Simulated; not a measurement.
## Electronic structure of AlH3O3···AsH3 in real space

```xyz
11

Al    0.6364   -1.0638    0.0419
O     1.2266   -1.1241   -1.5402
O     1.6368   -0.4145    1.2463
O    -0.8659   -1.7986    0.3032
H    -0.3418    1.0316   -0.8901
As   -1.2235    1.6395    0.2062
H     2.0930   -0.7830   -1.7546
H     1.3773   -0.3076    2.1586
H    -1.2874   -1.8369    1.1588
H    -2.4305    1.6136   -0.7144
H    -0.8210    3.0437   -0.2158
```

The reactant side of a reaction path; geometry: PBE0-D4/def2-TZVP.

Method: RKS PBE0-D4/def2-TZVPP.

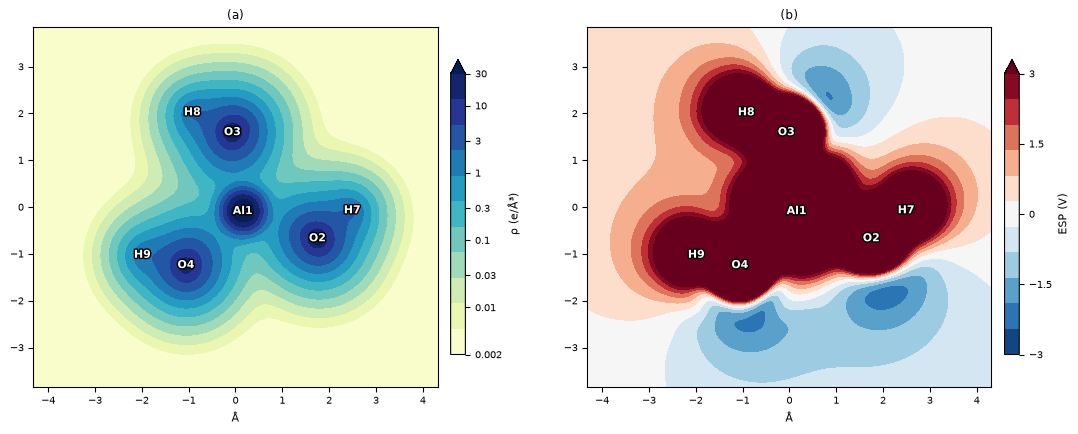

Figure 1. (a) total electron density; (b) molecular electrostatic potential on the plane of atoms O2, Al1 and O3.

Read the bonding off the picture.

Answer. The section cuts through Al, O and H sites. Al–O (1.69 Å): the density is about 0.92 e/Å³ at the midpoint. O–H (0.95 Å): the density is about 3.8 e/Å³ at the midpoint. Outside the dense part of the complex the potential is most negative (−2.2 V) near O2.

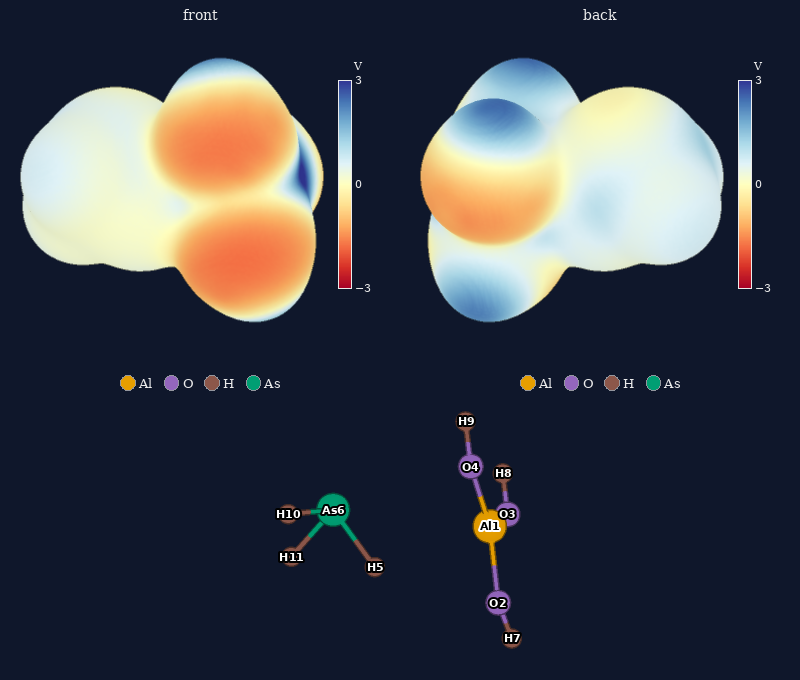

Figure 2. The molecular electrostatic potential painted on the density surface at 0.002 e/bohr³, seen from the front and from behind; red is negative and blue positive. The bare structure is drawn below in the same view.

Where is the surface potential most negative and most positive?

Answer. The most negative region (about −1.7 V, or −39 kcal/mol for a unit charge) lies over O2, the most positive (about +2.7 V, or +62 kcal/mol for a unit charge) over Al1. O2 is a likely acceptor of a hydrogen bond.

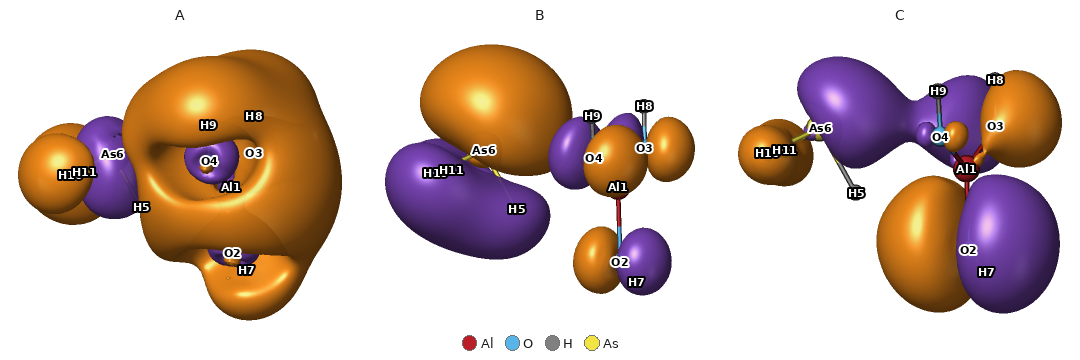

Figure 3. Three frontier orbitals at ±0.05 Å⁻³ᐟ² (orange and purple are the two phases), in no order.

Order the three orbitals by energy and name them.

Answer. C is the HOMO−1 (−8.93 eV). By Hirshfeld shares it lies mainly on O2 (about 65 %), O3 (about 15 %) and As6 (about 5 %). B is the HOMO (−8.10 eV). Its weight (Hirshfeld) is mainly on As6 (about 70 %), H11 (about 5 %) and H10 (about 5 %); largely a lone pair of As6. A is the LUMO (−0.37 eV). It lies mainly on Al1 (about 35 %), As6 (about 15 %), H9 (about 10 %), H8 (about 10 %), O3 (about 5 %) and O4 (about 5 %).

What is the HOMO–LUMO gap?

Answer. 7.73 eV between the orbital energies.

Cost: the PBE0-D4/def2-TZVPP run behind this (11 atoms in its input) took 6 s (wall time) on 8 threads of Intel Xeon at 2.5 GHz. Command: `dft run in.yaml --threads 8 --pin off --events-out ev --progress --plain --max-ram 19148MiB`. The host was shared, and the program was a development build.
